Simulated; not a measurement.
## Molecular dynamics of C2H6ClO (part 1 of 3)

The run: molecular dynamics of C2H6ClO, multiplicity 2. Method and program: UKS revPBE-D4/def2-SVP.

It belongs to a series of runs on one base structure; here: dynamics from the highest image of the converged band. Figures and captions count atoms from 1; the log counts them from 0 in places.

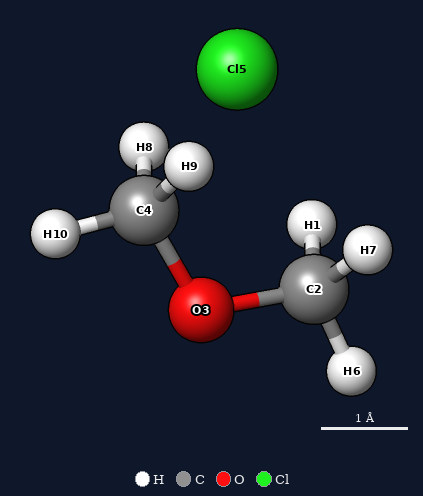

*The input geometry (ball-and-stick view, seen at a tilt; atoms are numbered from 1 in the order of the input).*

Bond lengths as drawn: C–H 1.11 to 1.14 Å and C–O 1.40 Å.

### Input file
```yaml
crystal:
  periodic: [false, false, false]
  atoms:
    - { symbol: H, position_ang: [0.604797, 0.182119, -1.253104] }
    - { symbol: C, position_ang: [0.674585, -0.783721, -0.649242] }
    - { symbol: O, position_ang: [-0.500226, -0.921399, 0.102843] }
    - { symbol: C, position_ang: [-0.736171, 0.16109, 0.963341] }
    - { symbol: Cl, position_ang: [0.000107, 2.274607, -1.336102] }
    - { symbol: H, position_ang: [0.763028, -1.65412, -1.325846] }
    - { symbol: H, position_ang: [1.582623, -0.678202, -0.010296] }
    - { symbol: H, position_ang: [-0.792843, 1.11149, 0.333791] }
    - { symbol: H, position_ang: [0.097913, 0.320708, 1.685909] }
    - { symbol: H, position_ang: [-1.693711, -0.012472, 1.488607] }
magnetization:
  spin_polarized: true
  initial_magnetization: 1
basis:
  gaussian: { orbitals: def2-SVP }
hamiltonian:
  xc: revpbe
  dispersion: d4
md:
  timestep: 0.5
  n_steps: 200
  ensemble: nve
  temperature: 100.0
  initial_velocities: maxwell_boltzmann
  seed: 7659
```

Launch command:
```bash
dft run input.yaml --threads 2 --pin off --max-ram 3072MiB --backend cpu --events-out ev --progress --plain --runs-dir out
```

### Output
```
Engine: dft, x86_64-unknown-linux-gnu
Functional definition: revPBE
  parameter kappa = 1.245
  parameter beta = 0.06672455060314922
  exchange = pbe_x(kappa = kappa, mu = beta*pi^2/3)
  correlation = pbe_c(beta = beta)
1002 factors; their error is unknown
mean field evaluation 1: about -16721.3560 eV, gradient 3.6e1 eV
mean field evaluation 2: about -16697.3468 eV, gradient 7.6e1 eV
mean field evaluation 4: about -16728.6186 eV, gradient 1.0e1 eV
mean field evaluation 8: about -16729.1452 eV, gradient 2.5e-1 eV
mean field evaluation 16: about -16729.0858 eV, gradient 2.4e-3 eV
mean field evaluation 32: about -16728.1554 eV, gradient 8.4e0 eV
mean field -16729.08584509 eV, -614.7825654253 hartree, gradient 3.3e-5 eV, S^2 0.751422; 7 other end points of the search recorded, 0 dependent functions left out
the calculation of the forces begins
reference -16729.08588386 eV, -614.7825668503 hartree; 22, 21 occupied and 68, 69 virtual orbitals, 1002 factors
md step     0: t =     0.00 fs  T =   100.0 K  F+E_penalty+E_count = -16729.58903819 eV  E_kin = 0.103408 eV  conserved = -16729.48563019 eV  (115 SCF iters)
these checks for a lower state are left out or cut short: starts, cluster_reference, orbital_swaps, neighbouring_geometries, increment
1002 factors; their error is unknown
mean field -16729.08262979 eV, -614.7824472652 hartree, gradient 2.0e-5 eV, S^2 0.751413; 0 other end points of the search recorded, 0 dependent functions left out
the calculation of the forces begins
reference -16729.08266855 eV, -614.7824486895 hartree; 22, 21 occupied and 68, 69 virtual orbitals, 1002 factors
md step     1: t =     0.50 fs  T =    96.7 K  F+E_penalty+E_count = -16729.58557890 eV  E_kin = 0.099997 eV  conserved = -16729.48558194 eV  (38 SCF iters)
[... from here on the SCF iterations and repeated set-up lines of each step are left out, up to the last step ...]
md step     2: t =     1.00 fs  T =    87.5 K  F+E_penalty+E_count = -16729.57591553 eV  E_kin = 0.090476 eV  conserved = -16729.48543948 eV  (39 SCF iters)
md step     3: t =     1.50 fs  T =    74.5 K  F+E_penalty+E_count = -16729.56230352 eV  E_kin = 0.077062 eV  conserved = -16729.48524102 eV  (39 SCF iters)
md step     4: t =     2.00 fs  T =    60.8 K  F+E_penalty+E_count = -16729.54787086 eV  E_kin = 0.062829 eV  conserved = -16729.48504176 eV  (33 SCF iters)
md step     5: t =     2.50 fs  T =    49.2 K  F+E_penalty+E_count = -16729.53575020 eV  E_kin = 0.050852 eV  conserved = -16729.48489827 eV  (33 SCF iters)
md step     6: t =     3.00 fs  T =    41.9 K  F+E_penalty+E_count = -16729.52819609 eV  E_kin = 0.043346 eV  conserved = -16729.48484997 eV  (33 SCF iters)
md step     7: t =     3.50 fs  T =    39.7 K  F+E_penalty+E_count = -16729.52597176 eV  E_kin = 0.041066 eV  conserved = -16729.48490539 eV  (32 SCF iters)
md step     8: t =     4.00 fs  T =    41.8 K  F+E_penalty+E_count = -16729.52821604 eV  E_kin = 0.043176 eV  conserved = -16729.48503960 eV  (33 SCF iters)
md step     9: t =     4.50 fs  T =    46.1 K  F+E_penalty+E_count = -16729.53282784 eV  E_kin = 0.047623 eV  conserved = -16729.48520469 eV  (33 SCF iters)
md step    10: t =     5.00 fs  T =    50.2 K  F+E_penalty+E_count = -16729.53721194 eV  E_kin = 0.051865 eV  conserved = -16729.48534683 eV  (40 SCF iters)
md step    11: t =     5.50 fs  T =    51.9 K  F+E_penalty+E_count = -16729.53912086 eV  E_kin = 0.053698 eV  conserved = -16729.48542328 eV  (39 SCF iters)
md step    12: t =     6.00 fs  T =    50.2 K  F+E_penalty+E_count = -16729.53733259 eV  E_kin = 0.051920 eV  conserved = -16729.48541276 eV  (40 SCF iters)
md step    13: t =     6.50 fs  T =    45.1 K  F+E_penalty+E_count = -16729.53199330 eV  E_kin = 0.046674 eV  conserved = -16729.48531896 eV  (39 SCF iters)
md step    14: t =     7.00 fs  T =    38.1 K  F+E_penalty+E_count = -16729.52455857 eV  E_kin = 0.039389 eV  conserved = -16729.48516990 eV  (39 SCF iters)
md step    15: t =     7.50 fs  T =    31.3 K  F+E_penalty+E_count = -16729.51735258 eV  E_kin = 0.032342 eV  conserved = -16729.48501082 eV  (32 SCF iters)
md step    16: t =     8.00 fs  T =    27.0 K  F+E_penalty+E_count = -16729.51285588 eV  E_kin = 0.027964 eV  conserved = -16729.48489188 eV  (32 SCF iters)
md step    17: t =     8.50 fs  T =    27.1 K  F+E_penalty+E_count = -16729.51291959 eV  E_kin = 0.028067 eV  conserved = -16729.48485220 eV  (31 SCF iters)
md step    18: t =     9.00 fs  T =    32.2 K  F+E_penalty+E_count = -16729.51815968 eV  E_kin = 0.033255 eV  conserved = -16729.48490473 eV  (32 SCF iters)
md step    19: t =     9.50 fs  T =    41.3 K  F+E_penalty+E_count = -16729.52775405 eV  E_kin = 0.042723 eV  conserved = -16729.48503150 eV  (33 SCF iters)
md step    20: t =    10.00 fs  T =    52.7 K  F+E_penalty+E_count = -16729.53971790 eV  E_kin = 0.054527 eV  conserved = -16729.48519117 eV  (34 SCF iters)
md step    21: t =    10.50 fs  T =    64.0 K  F+E_penalty+E_count = -16729.55154255 eV  E_kin = 0.066207 eV  conserved = -16729.48533555 eV  (31 SCF iters)
md step    22: t =    11.00 fs  T =    73.0 K  F+E_penalty+E_count = -16729.56094481 eV  E_kin = 0.075518 eV  conserved = -16729.48542699 eV  (38 SCF iters)
md step    23: t =    11.50 fs  T =    78.3 K  F+E_penalty+E_count = -16729.56646057 eV  E_kin = 0.081011 eV  conserved = -16729.48544923 eV  (38 SCF iters)
md step    24: t =    12.00 fs  T =    79.6 K  F+E_penalty+E_count = -16729.56771197 eV  E_kin = 0.082303 eV  conserved = -16729.48540850 eV  (37 SCF iters)
md step    25: t =    12.50 fs  T =    77.4 K  F+E_penalty+E_count = -16729.56532066 eV  E_kin = 0.079993 eV  conserved = -16729.48532753 eV  (40 SCF iters)
md step    26: t =    13.00 fs  T =    72.8 K  F+E_penalty+E_count = -16729.56055936 eV  E_kin = 0.075324 eV  conserved = -16729.48523508 eV  (40 SCF iters)
md step    27: t =    13.50 fs  T =    67.4 K  F+E_penalty+E_count = -16729.55490078 eV  E_kin = 0.069745 eV  conserved = -16729.48515608 eV  (39 SCF iters)
md step    28: t =    14.00 fs  T =    62.4 K  F+E_penalty+E_count = -16729.54961898 eV  E_kin = 0.064513 eV  conserved = -16729.48510551 eV  (39 SCF iters)
md step    29: t =    14.50 fs  T =    58.5 K  F+E_penalty+E_count = -16729.54553840 eV  E_kin = 0.060450 eV  conserved = -16729.48508874 eV  (39 SCF iters)
md step    30: t =    15.00 fs  T =    55.9 K  F+E_penalty+E_count = -16729.54293982 eV  E_kin = 0.057836 eV  conserved = -16729.48510386 eV  (32 SCF iters)
md step    31: t =    15.50 fs  T =    54.6 K  F+E_penalty+E_count = -16729.54158574 eV  E_kin = 0.056441 eV  conserved = -16729.48514482 eV  (33 SCF iters)
md step    32: t =    16.00 fs  T =    53.8 K  F+E_penalty+E_count = -16729.54082759 eV  E_kin = 0.055627 eV  conserved = -16729.48520035 eV  (38 SCF iters)
md step    33: t =    16.50 fs  T =    52.7 K  F+E_penalty+E_count = -16729.53979788 eV  E_kin = 0.054545 eV  conserved = -16729.48525282 eV  (38 SCF iters)
md step    34: t =    17.00 fs  T =    50.7 K  F+E_penalty+E_count = -16729.53769539 eV  E_kin = 0.052415 eV  conserved = -16729.48528051 eV  (37 SCF iters)
md step    35: t =    17.50 fs  T =    47.2 K  F+E_penalty+E_count = -16729.53412021 eV  E_kin = 0.048855 eV  conserved = -16729.48526562 eV  (38 SCF iters)
md step    36: t =    18.00 fs  T =    42.7 K  F+E_penalty+E_count = -16729.52933524 eV  E_kin = 0.044130 eV  conserved = -16729.48520488 eV  (37 SCF iters)
md step    37: t =    18.50 fs  T =    37.9 K  F+E_penalty+E_count = -16729.52429914 eV  E_kin = 0.039183 eV  conserved = -16729.48511588 eV  (37 SCF iters)
md step    38: t =    19.00 fs  T =    34.2 K  F+E_penalty+E_count = -16729.52038414 eV  E_kin = 0.035351 eV  conserved = -16729.48503299 eV  (32 SCF iters)
md step    39: t =    19.50 fs  T =    32.7 K  F+E_penalty+E_count = -16729.51884712 eV  E_kin = 0.033854 eV  conserved = -16729.48499279 eV  (32 SCF iters)
md step    40: t =    20.00 fs  T =    34.1 K  F+E_penalty+E_count = -16729.52027587 eV  E_kin = 0.035260 eV  conserved = -16729.48501584 eV  (31 SCF iters)
md step    41: t =    20.50 fs  T =    37.9 K  F+E_penalty+E_count = -16729.52428364 eV  E_kin = 0.039188 eV  conserved = -16729.48509519 eV  (32 SCF iters)
md step    42: t =    21.00 fs  T =    43.0 K  F+E_penalty+E_count = -16729.52962078 eV  E_kin = 0.044422 eV  conserved = -16729.48519886 eV  (32 SCF iters)
md step    43: t =    21.50 fs  T =    47.8 K  F+E_penalty+E_count = -16729.53466559 eV  E_kin = 0.049381 eV  conserved = -16729.48528486 eV  (37 SCF iters)
md step    44: t =    22.00 fs  T =    51.0 K  F+E_penalty+E_count = -16729.53806727 eV  E_kin = 0.052747 eV  conserved = -16729.48532046 eV  (37 SCF iters)
md step    45: t =    22.50 fs  T =    52.2 K  F+E_penalty+E_count = -16729.53924978 eV  E_kin = 0.053954 eV  conserved = -16729.48529573 eV  (37 SCF iters)
md step    46: t =    23.00 fs  T =    51.6 K  F+E_penalty+E_count = -16729.53856858 eV  E_kin = 0.053343 eV  conserved = -16729.48522589 eV  (31 SCF iters)
md step    47: t =    23.50 fs  T =    50.2 K  F+E_penalty+E_count = -16729.53708269 eV  E_kin = 0.051940 eV  conserved = -16729.48514252 eV  (31 SCF iters)
md step    48: t =    24.00 fs  T =    49.3 K  F+E_penalty+E_count = -16729.53607233 eV  E_kin = 0.050993 eV  conserved = -16729.48507906 eV  (30 SCF iters)
md step    49: t =    24.50 fs  T =    49.8 K  F+E_penalty+E_count = -16729.53652188 eV  E_kin = 0.051464 eV  conserved = -16729.48505784 eV  (31 SCF iters)
md step    50: t =    25.00 fs  T =    51.9 K  F+E_penalty+E_count = -16729.53876920 eV  E_kin = 0.053685 eV  conserved = -16729.48508383 eV  (31 SCF iters)
md step    51: t =    25.50 fs  T =    55.4 K  F+E_penalty+E_count = -16729.54242155 eV  E_kin = 0.057276 eV  conserved = -16729.48514595 eV  (32 SCF iters)
md step    52: t =    26.00 fs  T =    59.3 K  F+E_penalty+E_count = -16729.54651870 eV  E_kin = 0.061295 eV  conserved = -16729.48522413 eV  (37 SCF iters)
md step    53: t =    26.50 fs  T =    62.4 K  F+E_penalty+E_count = -16729.54984414 eV  E_kin = 0.064548 eV  conserved = -16729.48529628 eV  (37 SCF iters)
md step    54: t =    27.00 fs  T =    63.8 K  F+E_penalty+E_count = -16729.55127536 eV  E_kin = 0.065932 eV  conserved = -16729.48534326 eV  (38 SCF iters)
md step    55: t =    27.50 fs  T =    62.6 K  F+E_penalty+E_count = -16729.55009212 eV  E_kin = 0.064741 eV  conserved = -16729.48535126 eV  (38 SCF iters)
md step    56: t =    28.00 fs  T =    58.9 K  F+E_penalty+E_count = -16729.54619609 eV  E_kin = 0.060882 eV  conserved = -16729.48531423 eV  (38 SCF iters)
md step    57: t =    28.50 fs  T =    53.2 K  F+E_penalty+E_count = -16729.54020487 eV  E_kin = 0.054969 eV  conserved = -16729.48523588 eV  (37 SCF iters)
md step    58: t =    29.00 fs  T =    46.7 K  F+E_penalty+E_count = -16729.53338637 eV  E_kin = 0.048255 eV  conserved = -16729.48513147 eV  (38 SCF iters)
md step    59: t =    29.50 fs  T =    41.0 K  F+E_penalty+E_count = -16729.52740808 eV  E_kin = 0.042381 eV  conserved = -16729.48502754 eV  (31 SCF iters)
md step    60: t =    30.00 fs  T =    37.7 K  F+E_penalty+E_count = -16729.52391589 eV  E_kin = 0.038960 eV  conserved = -16729.48495582 eV  (31 SCF iters)
md step    61: t =    30.50 fs  T =    37.8 K  F+E_penalty+E_count = -16729.52403361 eV  E_kin = 0.039090 eV  conserved = -16729.48494375 eV  (31 SCF iters)
md step    62: t =    31.00 fs  T =    41.5 K  F+E_penalty+E_count = -16729.52794387 eV  E_kin = 0.042942 eV  conserved = -16729.48500154 eV  (32 SCF iters)
md step    63: t =    31.50 fs  T =    48.0 K  F+E_penalty+E_count = -16729.53473782 eV  E_kin = 0.049623 eV  conserved = -16729.48511496 eV  (116 SCF iters)
md step    64: t =    32.00 fs  T =    55.5 K  F+E_penalty+E_count = -16729.54264192 eV  E_kin = 0.057394 eV  conserved = -16729.48524788 eV  (38 SCF iters)
md step    65: t =    32.50 fs  T =    62.1 K  F+E_penalty+E_count = -16729.54957490 eV  E_kin = 0.064219 eV  conserved = -16729.48535639 eV  (39 SCF iters)
md step    66: t =    33.00 fs  T =    66.2 K  F+E_penalty+E_count = -16729.55382485 eV  E_kin = 0.068418 eV  conserved = -16729.48540666 eV  (38 SCF iters)
md step    67: t =    33.50 fs  T =    66.9 K  F+E_penalty+E_count = -16729.55457450 eV  E_kin = 0.069186 eV  conserved = -16729.48538810 eV  (38 SCF iters)
md step    68: t =    34.00 fs  T =    64.6 K  F+E_penalty+E_count = -16729.55207351 eV  E_kin = 0.066758 eV  conserved = -16729.48531509 eV  (38 SCF iters)
md step    69: t =    34.50 fs  T =    60.2 K  F+E_penalty+E_count = -16729.54742568 eV  E_kin = 0.062208 eV  conserved = -16729.48521810 eV  (38 SCF iters)
md step    70: t =    35.00 fs  T =    55.1 K  F+E_penalty+E_count = -16729.54212611 eV  E_kin = 0.056997 eV  conserved = -16729.48512902 eV  (32 SCF iters)
md step    71: t =    35.50 fs  T =    50.8 K  F+E_penalty+E_count = -16729.53756816 eV  E_kin = 0.052498 eV  conserved = -16729.48506973 eV  (31 SCF iters)
md step    72: t =    36.00 fs  T =    48.0 K  F+E_penalty+E_count = -16729.53470047 eV  E_kin = 0.049654 eV  conserved = -16729.48504617 eV  (32 SCF iters)
md step    73: t =    36.50 fs  T =    47.2 K  F+E_penalty+E_count = -16729.53390790 eV  E_kin = 0.048853 eV  conserved = -16729.48505484 eV  (33 SCF iters)
md step    74: t =    37.00 fs  T =    48.3 K  F+E_penalty+E_count = -16729.53505866 eV  E_kin = 0.049971 eV  conserved = -16729.48508762 eV  (31 SCF iters)
md step    75: t =    37.50 fs  T =    50.8 K  F+E_penalty+E_count = -16729.53762870 eV  E_kin = 0.052492 eV  conserved = -16729.48513654 eV  (31 SCF iters)
md step    76: t =    38.00 fs  T =    53.8 K  F+E_penalty+E_count = -16729.54083418 eV  E_kin = 0.055640 eV  conserved = -16729.48519388 eV  (32 SCF iters)
md step    77: t =    38.50 fs  T =    56.6 K  F+E_penalty+E_count = -16729.54376632 eV  E_kin = 0.058517 eV  conserved = -16729.48524974 eV  (37 SCF iters)
md step    78: t =    39.00 fs  T =    58.3 K  F+E_penalty+E_count = -16729.54555787 eV  E_kin = 0.060267 eV  conserved = -16729.48529059 eV  (38 SCF iters)
md step    79: t =    39.50 fs  T =    58.3 K  F+E_penalty+E_count = -16729.54559553 eV  E_kin = 0.060293 eV  conserved = -16729.48530254 eV  (38 SCF iters)
md step    80: t =    40.00 fs  T =    56.5 K  F+E_penalty+E_count = -16729.54373357 eV  E_kin = 0.058457 eV  conserved = -16729.48527652 eV  (37 SCF iters)
md step    81: t =    40.50 fs  T =    53.4 K  F+E_penalty+E_count = -16729.54041912 eV  E_kin = 0.055203 eV  conserved = -16729.48521576 eV  (37 SCF iters)
md step    82: t =    41.00 fs  T =    49.8 K  F+E_penalty+E_count = -16729.53662913 eV  E_kin = 0.051492 eV  conserved = -16729.48513736 eV  (38 SCF iters)
md step    83: t =    41.50 fs  T =    46.9 K  F+E_penalty+E_count = -16729.53359362 eV  E_kin = 0.048524 eV  conserved = -16729.48506918 eV  (37 SCF iters)
md step    84: t =    42.00 fs  T =    45.8 K  F+E_penalty+E_count = -16729.53237967 eV  E_kin = 0.047344 eV  conserved = -16729.48503529 eV  (38 SCF iters)
md step    85: t =    42.50 fs  T =    46.9 K  F+E_penalty+E_count = -16729.53352125 eV  E_kin = 0.048475 eV  conserved = -16729.48504590 eV  (32 SCF iters)
md step    86: t =    43.00 fs  T =    50.1 K  F+E_penalty+E_count = -16729.53686568 eV  E_kin = 0.051774 eV  conserved = -16729.48509188 eV  (31 SCF iters)
md step    87: t =    43.50 fs  T =    54.7 K  F+E_penalty+E_count = -16729.54171011 eV  E_kin = 0.056559 eV  conserved = -16729.48515118 eV  (31 SCF iters)
md step    88: t =    44.00 fs  T =    59.9 K  F+E_penalty+E_count = -16729.54713650 eV  E_kin = 0.061936 eV  conserved = -16729.48520095 eV  (37 SCF iters)
md step    89: t =    44.50 fs  T =    64.9 K  F+E_penalty+E_count = -16729.55235401 eV  E_kin = 0.067124 eV  conserved = -16729.48523008 eV  (38 SCF iters)
```

Run time: the revPBE-D4/def2-SVP dynamics run behind this (10 atoms in its input) needed 5.5 min (wall time) on 2 threads of Intel Xeon Platinum 8488C (Sapphire Rapids), with a peak memory of 0.17 GiB. The host was shared with other jobs. The program was a development build.
